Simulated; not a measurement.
# MgBr: one candidate structure

Where does MgBr go from the start given, cinnabar type (P3_221, No. 154)?

Program: an electronic-structure code. Level of theory: DFT PBE, scalar-relativistic, plane waves, PAW. These are calculated values, not measurements.

### 1 The starting structure

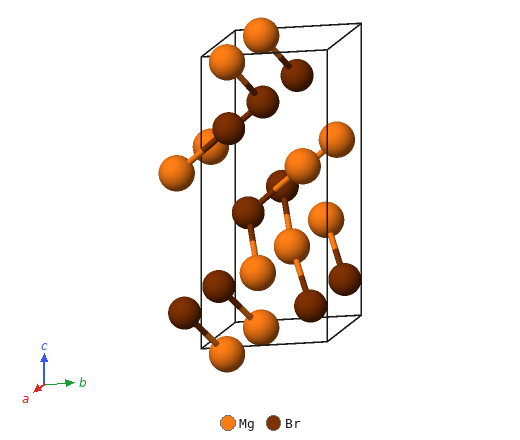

Start, viewed slightly off an axis; magnesium orange, bromine brown. 2×1×1 cells are drawn. Atoms on the faces are drawn again on the opposite ones.

As a file:

```cif
data_structure
_symmetry_space_group_name_H-M 'P 1'
_symmetry_Int_Tables_number 1
_cell_length_a 4.2096
_cell_length_b 4.2096
_cell_length_c 9.6439
_cell_angle_alpha 90.000
_cell_angle_beta 90.000
_cell_angle_gamma 120.000
_cell_volume 148.00
loop_
_atom_site_label
_atom_site_type_symbol
_atom_site_fract_x
_atom_site_fract_y
_atom_site_fract_z
_atom_site_occupancy
Mg1 Mg 0.71980 0.00000 0.66667 1
Mg2 Mg 0.00000 0.71980 0.33333 1
Mg3 Mg 0.28020 0.28020 0.00000 1
Br1 Br 0.48890 0.00000 0.16667 1
Br2 Br 0.00000 0.48890 0.83333 1
Br3 Br 0.51110 0.51110 0.50000 1
```

This is candidate A: cinnabar type (P3_221, No. 154).

### 2 A first look at the start (candidate A)

Contents of input.yaml:

```yaml
crystal:
  lattice:
    - [4.2095719645, 0.0, 0.0]
    - [-2.1047859823, 3.6455962604, 0.0]
    - [0.0, 0.0, 9.6439265967]
  atoms:
    - { symbol: Mg, position: [0.7198, 0.0, 0.6666666667] }
    - { symbol: Mg, position: [0.0, 0.7198, 0.3333333333] }
    - { symbol: Mg, position: [0.2802, 0.2802, 0.0] }
    - { symbol: Br, position: [0.4889, 0.0, 0.1666666667] }
    - { symbol: Br, position: [0.0, 0.4889, 0.8333333333] }
    - { symbol: Br, position: [0.5111, 0.5111, 0.5] }
basis:
  ecutwfc: 420
kpoints:
  mp_grid: { grid: [6, 6, 2] }
hamiltonian:
  xc: pbe
scf:
  occupations: { method: gaussian, width: 0.1 }
  lower_state_search: "off"
output:
  forces: true
  stress: true
  eigenvalues: true
```

Command:

```console
$ dft run input.yaml --threads 1 --pin off --max-ram 2560MiB --backend cpu --events-out ev --progress --plain --runs-dir out
```

Output, shortened:

```text
[...]
SCF converged after 7 iterations
Free energy (F): -14121.884850 eV
[...]
E sigma→0 (E₀):  -14121.872329 eV
Entropy (-TS):   -0.025043 eV (-4.174 meV/atom)
Fermi energy:    7.751555 eV
[...]
--- Forces (eV/Å), atoms counted from 1 ---
  atom   1  Mg    -0.10146661    -0.00000000    -0.00000000
  atom   2  Mg     0.05073331    -0.08787267    -0.00000000
  atom   3  Mg     0.05073331     0.08787267    -0.00000000
  atom   4  Br     1.88495392     0.00000000    -0.00000000
  atom   5  Br    -0.94247696     1.63241798     0.00000000
  atom   6  Br    -0.94247696    -1.63241798    -0.00000000
[...]
--- Stress (GPa, compression-positive) ---
        9.779121       0.000000       0.000000
        0.000000       9.779121       0.000000
        0.000000       0.000000      14.077533
  P = ⅓ Tr σ = 11.2119 GPa (112.119 kbar)
--- Band table (eV; the first three rows and the last of 14) ---
[...]
```

Run time: 9.5 s. Hardware: 1 thread of Arm Neoverse N1, shared host; peak memory 0.33 GiB.

The probe gives pressure 11.2 GPa, largest force 1.88 eV/Å, gap on this mesh none (metal). Stress or forces are large, so a loose relaxation on a coarse mesh comes first.

### 3 Coarse relaxation (candidate A)

Changes to input.yaml since step 2:

```diff
@@ -25 +25,6 @@
   eigenvalues: true
+relax:
+  adjacent_minimum: "off"
+  f_tol: 0.04
+  max_steps: 70
+  cell: { stress_tol: 0.4 }
```

Command:

```console
$ dft run input.yaml --threads 1 --pin off --max-ram 2560MiB --backend cpu --events-out ev --progress --plain --runs-dir out
```

Output:

```text
Warning: RAYON_NUM_THREADS=1 ignored (pool sized by the plan → 1); use --threads N
Engine: dft, aarch64-unknown-linux-gnu
Pseudopotentials: kind: paw
Pseudopotential: Mg, paw, valence charge 10, recommended cutoff 420 eV (normal), Mg.paw
Pseudopotential: Br, paw, valence charge 7, recommended cutoff 420 eV (normal), Br.paw
Functional definition: PBE
  parameter kappa = 0.804
  parameter beta = 0.06672455060314922
  exchange = pbe_x(kappa = kappa, mu = beta*pi^2/3)
  correlation = pbe_c(beta = beta)
Crystal: 6 atoms, lattice volume = 148.000 Å³
Basis set: ecut = 420 eV, 2847 PW (Γ), exchange–correlation on 60×60×144 points (8 copies of the dense FFT grid, shifted against one another)
Bands: 32, of which v1, the nominal top of the filled ones, is band 26 counted from 1 (25 counted from 0)
Symmetry: 6 space group operations
Space group: P3221 (ITA 154), of the structure as read, at distance tolerance 5.3e-5 Å
k-points: 14 of 72 (time reversal used)
Non-local potential: Mg, projectors of the file, l = 0: 3, l = 1: 2, l = 2: 1
Non-local potential: Br, projectors of the file, l = 0: 2, l = 1: 2, l = 2: 2
PAW form: soft (Blöchl's): semilocal exchange-correlation on the pseudo side does not see the compensation charge
PAW one-centre angular grid: Mg, 110 points (default); XC on 64 Gauss nodes
PAW one-centre angular grid: Br, 110 points (default); XC on 64 Gauss nodes
Initial density: superposition of atomic densities (neutral atoms: chi_scale 0, normalization atom), corrected by the library's trained network
Initial wavefunctions: pseudopotential atomic-orbital guess
Functional: x = pbe(κ = 0.804, μ = 0.2195149727645171), c = pbe(β = 0.06672455060314922)
SCF iter   1: F=—  HF=-14121.885664 eV  |F-HF|=—  |Δ(HF+E_count)|=         —  Δρ=2.14e-3  dr2=8.98e-3  ethr=1.77e-3  ⟨swp⟩=9.9  Hψ=2356  notcnv=0
preconditioner: auto → Kerker (q_TF=auto, 2.284 Å⁻¹)  [metal: Δε(μ)=0.026 eV  Ē_g=7.499 eV  σ=0.100 eV  W_gap=0.14  n_scr=36 (ndim 8)  ℏωp=14.0 eV  f_vac=0.000  D(μ)=5.06/eV (n_scr^D=36)]
SCF iter   2: F=—  HF=-14121.884236 eV  |F-HF|=—  |Δ(HF+E_count)|=   1.43e-3  Δρ=1.42e-3  dr2=4.32e-3  ethr=1.76e-5  ⟨swp⟩=2.1  Hψ=731  notcnv=0
SCF iter   3: F=—  HF=-14121.884917 eV  |F-HF|=—  |Δ(HF+E_count)|=   6.81e-4  Δρ=4.14e-4  dr2=2.68e-4  ethr=8.48e-6  ⟨swp⟩=2.1  Hψ=633  notcnv=0
SCF iter   4: F=—  HF=-14121.884889 eV  |F-HF|=—  |Δ(HF+E_count)|=   2.81e-5  Δρ=1.81e-4  dr2=5.82e-5  ethr=5.26e-7  ⟨swp⟩=2.5  Hψ=814  notcnv=0
SCF iter   5: F=—  HF=-14121.884850 eV  |F-HF|=—  |Δ(HF+E_count)|=   3.90e-5  Δρ=3.64e-5  dr2=3.28e-6  ethr=1.14e-7  ⟨swp⟩=2.0  Hψ=584  notcnv=0
SCF iter   6: F=—  HF=-14121.884850 eV  |F-HF|=—  |Δ(HF+E_count)|=   2.84e-8  Δρ=1.12e-5  dr2=1.91e-7  ethr=6.42e-9  ⟨swp⟩=2.2  Hψ=607  notcnv=0
SCF iter   7: F=-14121.884850 eV  HF=-14121.884850 eV  |F-HF|=2.92e-9  |Δ(HF+E_count)|=   1.90e-8  Δρ=2.47e-6  dr2=1.57e-8  ethr=1.96e-10  ⟨swp⟩=9.9  Hψ=2008  notcnv=0
SCF 1 converged in 7 iterations: F = -14121.884850 eV  dr2 = 1.57e-8
relax step   1: F+E_penalty+E_count = -14121.88485020 eV  Δ(F+E_penalty+E_count) = +0.000e0 eV  max|allowed force component| = 1.885e0 eV/Å  Δτ_max = 0.0000 Å  P = +11.212 GPa  Ω = 148.000 Å³  (7 SCF iters, dr2 threshold 1.00e-7 eV, accepted)
Crystal: 6 atoms, lattice volume = 167.221 Å³
Basis set: ecut = 420 eV, 3315 PW (Γ), exchange–correlation on 60×60×144 points (8 copies of the dense FFT grid, shifted against one another)
Initial density: handed on by an earlier stage of this run
Initial wavefunctions: those handed on with the density
iter 1 solved again at ethr=1.27e-4 eV; its pass at ethr=3.10e-3 eV (dr2=6.47e-2 eV) is discarded
SCF iter   1: F=—  HF=-14123.176256 eV  |F-HF|=—  |Δ(HF+E_count)|=         —  Δρ=4.61e-3  dr2=6.46e-2  ethr=1.27e-4  ⟨swp⟩=1.0  Hψ=2728  notcnv=0
preconditioner: auto → Kerker (q_TF=auto, 2.238 Å⁻¹)  [metal: Δε(μ)=0.078 eV  Ē_g=7.088 eV  σ=0.100 eV  W_gap=0.42  n_scr=36 (ndim 8)  ℏωp=13.2 eV  f_vac=0.000  D(μ)=3.64/eV (n_scr^D=24)]
SCF iter   2: F=—  HF=-14123.158819 eV  |F-HF|=—  |Δ(HF+E_count)|=   1.74e-2  Δρ=2.89e-3  dr2=2.67e-2  ethr=1.27e-4  ⟨swp⟩=2.0  Hψ=501  notcnv=0
SCF iter   3: F=—  HF=-14123.150930 eV  |F-HF|=—  |Δ(HF+E_count)|=   7.89e-3  Δρ=7.49e-4  dr2=1.75e-3  ethr=5.23e-5  ⟨swp⟩=2.0  Hψ=681  notcnv=0
SCF iter   4: F=—  HF=-14123.150825 eV  |F-HF|=—  |Δ(HF+E_count)|=   1.05e-4  Δρ=2.74e-4  dr2=2.23e-4  ethr=3.44e-6  ⟨swp⟩=2.9  Hψ=769  notcnv=0
SCF iter   5: F=—  HF=-14123.150850 eV  |F-HF|=—  |Δ(HF+E_count)|=   2.55e-5  Δρ=8.07e-5  dr2=2.07e-5  ethr=4.38e-7  ⟨swp⟩=2.8  Hψ=788  notcnv=0
SCF iter   6: F=—  HF=-14123.150857 eV  |F-HF|=—  |Δ(HF+E_count)|=   6.57e-6  Δρ=1.85e-5  dr2=1.07e-6  ethr=4.06e-8  ⟨swp⟩=2.0  Hψ=596  notcnv=0
SCF iter   7: F=-14123.150857 eV  HF=-14123.150857 eV  |F-HF|=2.71e-8  |Δ(HF+E_count)|=   1.33e-7  Δρ=4.43e-6  dr2=3.50e-8  ethr=1.18e-9  ⟨swp⟩=7.5  Hψ=1977  notcnv=0
SCF 2 converged in 7 iterations: F = -14123.150857 eV  dr2 = 3.50e-8
relax step   2: F+E_penalty+E_count = -14123.15085709 eV  Δ(F+E_penalty+E_count) = -1.266e0 eV  max|allowed force component| = 1.071e0 eV/Å  Δτ_max = 0.0780 Å  P = +4.442 GPa  Ω = 167.221 Å³  energy of the carried Pulay correction = -1.287e-3 eV  (7 SCF iters, dr2 threshold 6.00e-7 eV, accepted)
Crystal: 6 atoms, lattice volume = 174.096 Å³
Basis set: ecut = 420 eV, 3449 PW (Γ), exchange–correlation on 60×60×144 points (8 copies of the dense FFT grid, shifted against one another)
iter 1 solved again at ethr=6.10e-5 eV; its pass at ethr=3.10e-3 eV (dr2=3.11e-2 eV) is discarded
SCF iter   1: F=—  HF=-14123.782714 eV  |F-HF|=—  |Δ(HF+E_count)|=         —  Δρ=4.96e-3  dr2=3.11e-2  ethr=6.10e-5  ⟨swp⟩=2.0  Hψ=2504  notcnv=0
preconditioner: auto → Kerker (q_TF=auto, 2.223 Å⁻¹)  [metal: Δε(μ)=0.098 eV  Ē_g=6.903 eV  σ=0.100 eV  W_gap=0.42  n_scr=36 (ndim 8)  ℏωp=12.9 eV  f_vac=0.000  D(μ)=4.92/eV (n_scr^D=36)]
SCF iter   2: F=—  HF=-14123.780084 eV  |F-HF|=—  |Δ(HF+E_count)|=   2.63e-3  Δρ=2.89e-3  dr2=1.16e-2  ethr=6.10e-5  ⟨swp⟩=1.0  Hψ=448  notcnv=0
SCF iter   3: F=—  HF=-14123.780436 eV  |F-HF|=—  |Δ(HF+E_count)|=   3.52e-4  Δρ=4.19e-4  dr2=4.54e-4  ethr=2.27e-5  ⟨swp⟩=2.1  Hψ=630  notcnv=0
SCF iter   4: F=—  HF=-14123.780608 eV  |F-HF|=—  |Δ(HF+E_count)|=   1.72e-4  Δρ=1.49e-4  dr2=7.06e-5  ethr=8.89e-7  ⟨swp⟩=2.2  Hψ=644  notcnv=0
SCF iter   5: F=—  HF=-14123.780633 eV  |F-HF|=—  |Δ(HF+E_count)|=   2.49e-5  Δρ=4.88e-5  dr2=7.12e-6  ethr=1.38e-7  ⟨swp⟩=3.0  Hψ=867  notcnv=0
SCF iter   6: F=-14123.780637 eV  HF=-14123.780637 eV  |F-HF|=4.97e-8  |Δ(HF+E_count)|=   3.49e-6  Δρ=1.24e-5  dr2=4.54e-7  ethr=1.18e-9  ⟨swp⟩=6.1  Hψ=2269  notcnv=0
SCF 3 converged in 6 iterations: F = -14123.780637 eV  dr2 = 4.54e-7
relax step   3: F+E_penalty+E_count = -14123.78063685 eV  Δ(F+E_penalty+E_count) = -6.298e-1 eV  max|allowed force component| = 5.360e-1 eV/Å  Δτ_max = 0.1948 Å  P = +1.466 GPa  Ω = 174.096 Å³  energy of the carried Pulay correction = -1.710e-3 eV  (6 SCF iters, dr2 threshold 6.00e-7 eV, accepted)
[... 10 lines left out ...]
relax step   4: F+E_penalty+E_count = -14124.02918856 eV  Δ(F+E_penalty+E_count) = -2.486e-1 eV  max|allowed force component| = 2.097e-1 eV/Å  Δτ_max = 0.1929 Å  P = +0.343 GPa  Ω = 175.790 Å³  energy of the carried Pulay correction = -1.811e-3 eV  (6 SCF iters, dr2 threshold 6.00e-7 eV, accepted)
[... 10 lines left out ...]
relax step   5: F+E_penalty+E_count = -14124.10013844 eV  Δ(F+E_penalty+E_count) = -7.095e-2 eV  max|allowed force component| = 3.218e-2 eV/Å  Δτ_max = 0.2000 Å  P = -0.110 GPa  Ω = 175.613 Å³  energy of the carried Pulay correction = -1.801e-3 eV  (6 SCF iters, dr2 threshold 6.00e-7 eV, accepted)
[... 11 lines left out ...]
relax step   6: F+E_penalty+E_count = -14124.11042374 eV  Δ(F+E_penalty+E_count) = -1.029e-2 eV  max|allowed force component| = 4.007e-2 eV/Å  Δτ_max = 0.0903 Å  P = +0.009 GPa  Ω = 173.747 Å³  energy of the carried Pulay correction = -1.689e-3 eV  (7 SCF iters, accepted)
[... 11 lines left out ...]
relax step   7: F+E_penalty+E_count = -14124.11468243 eV  Δ(F+E_penalty+E_count) = -4.259e-3 eV  max|allowed force component| = 3.938e-2 eV/Å  Δτ_max = 0.0843 Å  P = +0.088 GPa  Ω = 172.639 Å³  energy of the carried Pulay correction = -1.622e-3 eV  (6 SCF iters, dr2 threshold 1.00e-7 eV, accepted)
[... 11 lines left out ...]
relax step   8: F+E_penalty+E_count = -14124.11725294 eV  Δ(F+E_penalty+E_count) = -2.571e-3 eV  max|allowed force component| = 2.096e-2 eV/Å  Δτ_max = 0.0247 Å  P = +0.007 GPa  Ω = 173.068 Å³  energy of the carried Pulay correction = -1.648e-3 eV  (6 SCF iters, accepted)
Initial wavefunctions: pseudopotential atomic-orbital guess (no wavefunctions were taken with the density)
iter 1 solved again at ethr=4.55e-7 eV; its pass at ethr=3.10e-3 eV (dr2=2.32e-4 eV) is discarded
SCF iter   1: F=—  HF=-14124.118755 eV  |F-HF|=—  |Δ(HF+E_count)|=         —  Δρ=8.62e-5  dr2=8.93e-7  ethr=4.55e-7  ⟨swp⟩=3.2  Hψ=3251  notcnv=0
preconditioner: auto → Resta (q_TF=auto, 2.226 Å⁻¹)  ε∞=4.5  [insulator: Δε(μ)=0.149 eV  Ē_g=6.933 eV  σ=0.100 eV  W_gap=0.71  n_scr=36 (ndim 8)  ℏωp=12.9 eV  f_vac=0.000  D(μ)=3.02/eV (n_scr^D=22)  ε∞_Penn≈4.5]
SCF iter   2: F=—  HF=-14124.118861 eV  |F-HF|=—  |Δ(HF+E_count)|=   1.06e-4  Δρ=4.49e-5  dr2=2.54e-7  ethr=1.75e-9  ⟨swp⟩=3.0  Hψ=862  notcnv=0
iter 3 did not close the SCF: its close was put off for the readings that it lacked (scf_convergence_deferred on its scf_iter line)
SCF iter   3: F=-14124.118896 eV  HF=-14124.118896 eV  |F-HF|=3.73e-8  |Δ(HF+E_count)|=   3.54e-5  Δρ=2.49e-6  dr2=2.80e-9  ethr=4.97e-10  ⟨swp⟩=2.0  Hψ=640  notcnv=0
iter 4 did not close the SCF: its close was put off for the readings that it lacked (scf_convergence_deferred on its scf_iter line)
SCF iter   4: F=-14124.118896 eV  HF=-14124.118896 eV  |F-HF|=1.39e-9  |Δ(HF+E_count)|=   3.71e-8  Δρ=4.19e-7  dr2=3.17e-10  ethr=5.49e-12  ⟨swp⟩=2.2  Hψ=674  notcnv=0
iter 5 did not close the SCF: its close was put off for the readings that it lacked (scf_convergence_deferred on its scf_iter line)
SCF iter   5: F=-14124.118896 eV  HF=-14124.118896 eV  |F-HF|=1.64e-11  |Δ(HF+E_count)|=   1.41e-9  Δρ=7.24e-8  dr2=1.60e-11  ethr=1.00e-12  ⟨swp⟩=2.1  Hψ=512  notcnv=0
SCF iter   6: F=-14124.118896 eV  HF=-14124.118896 eV  |F-HF|=1.82e-12  |Δ(HF+E_count)|=  2.00e-11  Δρ=1.40e-8  dr2=3.84e-13  ethr=1.00e-12  ⟨swp⟩=3.6  Hψ=1355  notcnv=0
SCF 9 converged in 6 iterations: F = -14124.118896 eV  dr2 = 3.84e-13
relax step   9: F+E_penalty+E_count = -14124.11889644 eV  Δ(F+E_penalty+E_count) = -1.644e-3 eV  max|allowed force component| = 2.096e-2 eV/Å  Δτ_max = 0.0000 Å  P = +0.016 GPa  Ω = 173.068 Å³  stress off target by 5.61e-2 GPa  SCF on the basis re-selected at this cell (its energy is not comparable with the rows above)  (6 SCF iters)
basis re-selected at this cell: Δ(F+E_penalty+E_count) = -1.644e-3 eV, ΔP = +0.010 GPa vs the last step (what re-selecting the basis moved, of the pressure what is left beyond the Pulay correction that the steps carried, after the strain that the cell walked since its last selection, with what the two solves' SCF thresholds leave and, on support functions, any second-order correction that the steps lacked; it is no measure of the basis error at this ecutwfc). This SCF's stress stands 5.61e-2 GPa from its target on what of the cell is left free (relax.cell.stress_tol is 4.00e-1 GPa) and its largest allowed force component is 2.10e-2 eV/Å (relax.f_tol is 4.00e-2 eV/Å): within both
SCF converged after 6 iterations
Free energy (F): -14124.118896 eV
Harris-Foulkes:  -14124.118896 eV  (|F-HF|=1.82e-12)
Internal energy: -14124.103792 eV  (E = F + TS)
E sigma→0 (E₀):  -14124.111344 eV
Entropy (-TS):   -0.015105 eV (-2.517 meV/atom)
Fermi energy:    5.648366 eV
--- Per-component energies (eV) ---
  E_band       = -1173.750358
  E_kinetic    = 620.206911
  E_local      = -5861.064423  (includes V_loc(G=0)·N_el)
  E_nonlocal   = 502.273069
  E_hartree    = 2054.631391
  E_xc         = -874.983964
  E_vxc        = -416.031968  (∫ρ·V_xc dr)
  E_paw        = -7622.164379  (= ΣΔE_a)
  E_vpaw       = -128.396737  (= ΣTr[D̂ρ^β])
  E_aug_tail   = -0.000011  (compensation charges beyond the density's cutoff)
  E_ewald      = -2943.002385
  E_smearing   = -0.015105  (= −TS)
  E_closure    = 0.000000  (closes the sum)
  Σ components = -14124.118896   (vs F -14124.118896, Δ=0.00e0)
--- Forces (eV/Å), atoms counted from 1 ---
  atom   1  Mg    -0.00942880    -0.00000000     0.00000000
  atom   2  Mg     0.00471440    -0.00816558    -0.00000000
  atom   3  Mg     0.00471440     0.00816558    -0.00000000
  atom   4  Br    -0.02095805    -0.00000000     0.00000000
  atom   5  Br     0.01047902    -0.01815020    -0.00000000
  atom   6  Br     0.01047902     0.01815020    -0.00000000
  max |Σ_I F_I| component: 3.47e-18 eV/Å
--- Stress (GPa, compression-positive) ---
       -0.003377       0.000000       0.000000
        0.000000      -0.003377       0.000000
        0.000000       0.000000       0.056146
  P = ⅓ Tr σ = 0.0165 GPa (0.165 kbar)
--- Band table (eV; the first three rows and the last of 14) ---
  k-point 0: bands = ["-71.8734", "-71.8734", "-71.8734", "-38.6333", "-38.6333", "-38.6332", "-38.6323", "-38.6323", "-38.6320", "-38.6320", "-38.6320", "-38.6318", "-11.4281", "-11.2374", "-11.2374", "-0.6502", "-0.6502", "0.9668", "0.9827", "0.9827", "0.9980", "1.1550", "1.1550", "1.2736", "3.1711", "5.5168", "5.5168", "8.4059", "8.4059", "8.9603", "8.9682", "8.9682"]
  k-point 1: bands = ["-71.8734", "-71.8734", "-71.8733", "-38.6333", "-38.6332", "-38.6332", "-38.6324", "-38.6320", "-38.6320", "-38.6320", "-38.6320", "-38.6320", "-11.3663", "-11.3663", "-11.1700", "-1.0448", "0.3778", "0.3778", "0.9294", "0.9294", "1.0937", "1.0958", "1.0958", "1.0959", "4.2162", "4.2162", "6.0215", "7.9526", "8.5897", "8.5897", "9.5709", "9.5709"]
  k-point 2: bands = ["-71.8734", "-71.8734", "-71.8734", "-38.6333", "-38.6333", "-38.6333", "-38.6323", "-38.6322", "-38.6321", "-38.6320", "-38.6320", "-38.6319", "-11.3786", "-11.2118", "-11.2099", "-0.5876", "-0.5772", "0.3979", "0.5296", "0.7499", "0.7773", "0.9974", "1.0700", "1.2072", "4.1339", "5.7275", "6.0885", "7.6173", "7.7503", "9.0106", "9.0153", "9.1120"]
  k-point 13: bands = ["-71.8733", "-71.8733", "-71.8733", "-38.6336", "-38.6334", "-38.6334", "-38.6323", "-38.6323", "-38.6322", "-38.6321", "-38.6320", "-38.6320", "-11.1440", "-11.1440", "-11.1398", "-0.5934", "-0.5934", "-0.5693", "0.0953", "0.1170", "0.1170", "0.5858", "0.6318", "0.6318", "6.0931", "6.0931", "6.1092", "7.8838", "7.9008", "7.9008", "9.3010", "9.3010"]
--- Relaxed structure (8 steps of the walk, 8 accepted, 1 SCFs on fresh bases) ---
  F+E_penalty+E_count = -14124.11889644 eV   max|allowed force component| = 2.096e-2 eV/Å   (the final SCF, on the basis selected at the relaxed cell)
  cell:  # Å, volume = 173.0683 Å³
    - [4.384278819713289, 3.006535118087e-11, 2.2120347763239684e-28]
    - [-2.192139409882682, 3.7968968351307293, 2.7935478172392216e-17]
    - [-1.6786461148004185e-32, 7.389948905446956e-17, 10.396582122197348]
  atoms:
    - { symbol: Mg, position: [0.6701183232444653, -7.300186883962222e-18, 0.6666666666666665] }
    - { symbol: Mg, position: [-5.875500589573456e-17, 0.6701183232444653, 0.33333333333333326] }
    - { symbol: Mg, position: [0.3298816767555346, 0.3298816767555346, 1.2038171363575617e-18] }
    - { symbol: Br, position: [0.6714645042148912, 1.2379385491171163e-17, 0.16666666666666663] }
    - { symbol: Br, position: [4.740151457006598e-17, 0.6714645042148915, 0.8333333333333329] }
    - { symbol: Br, position: [0.32853549578510866, 0.3285354957851087, 0.4999999999999999] }
```

Run time: 99 s. Hardware: 1 thread of Arm Neoverse N1, shared host; peak memory 0.36 GiB.

Step by step:

| step | E - E(step 1) (eV/cell) | largest force component (eV/Å) | pressure (GPa) | volume (Å³) |
| --- | --- | --- | --- | --- |
| 1 | 0.0000 | 1.8850 | 11.21 | 148.00 |
| 2 | -1.2660 | 1.0709 | 4.44 | 167.22 |
| 3 | -1.8958 | 0.5360 | 1.47 | 174.10 |
| 4 | -2.1443 | 0.2097 | 0.34 | 175.79 |
| 5 | -2.2153 | 0.0322 | -0.11 | 175.61 |
| 6 | -2.2256 | 0.0401 | 0.01 | 173.75 |
| 7 | -2.2298 | 0.0394 | 0.09 | 172.64 |
| 8 | -2.2324 | 0.0210 | 0.01 | 173.07 |
| 9 | -2.2340 | 0.0210 | 0.02 | 173.07 |

Step 1 is the start. Step 9 repeats the geometry before it on a plane-wave basis chosen anew for that cell, so its energy need not be comparable with the rows above.

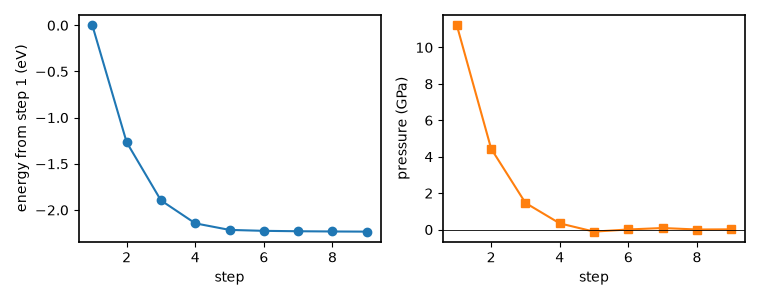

Energy and pressure along the relaxation.

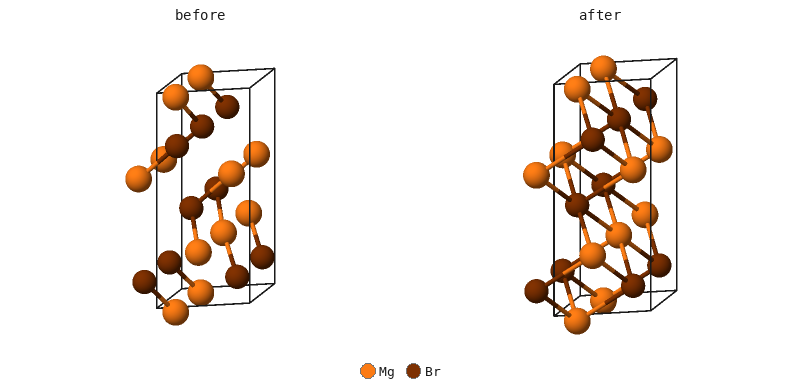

The structure before (left) and after (right) the relaxation, drawn at the same scale.

|  | before | after | change |
| --- | --- | --- | --- |
| a (Å) | 4.210 | 4.384 | +4.2 % |
| b (Å) | 4.210 | 4.384 | +4.2 % |
| c (Å) | 9.644 | 10.397 | +7.8 % |
| volume (Å³/atom) | 24.67 | 28.84 | +16.9 % |
| shortest distance (Å) | 2.405 | 3.042 | +26.5 % |
| space group (0.01 Å) | P3_221 | P3_221 | same |

Forces and stress were held to the start's 6 operations: a distortion of lower symmetry was not tested.

(Part 1 of 2 ends here.)
